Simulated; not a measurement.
```xyz
6
charge 0, multiplicity 1
C    -0.9259    1.2414    0.1868
Si   -0.2784   -0.1753   -0.3313
C     0.6383   -1.4483    0.6753
S     1.2655   -2.8169    0.1087
H     0.7249   -1.1868    1.7317
H    -1.4626    2.1554   -0.0164
```

Describe the molecule in this file.

It has 6 atoms: 2 carbon, 2 hydrogen, 1 sulfur and 1 silicon (C2H2SSi). The point group is Cs. All atoms lie on one plane. Coordination: 1 C bent; 1 Si bent; 1 C trigonal planar.

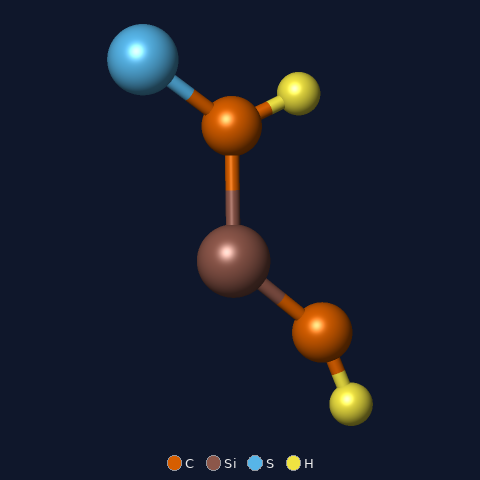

Figure made from data computed with an electronic-structure code.

The wB97M-V/def2-TZVPP run behind this (6 atoms in its input) took 8.5 s of wall time on 2 threads of Arm Neoverse V1. The host was shared, and the program was a development build.
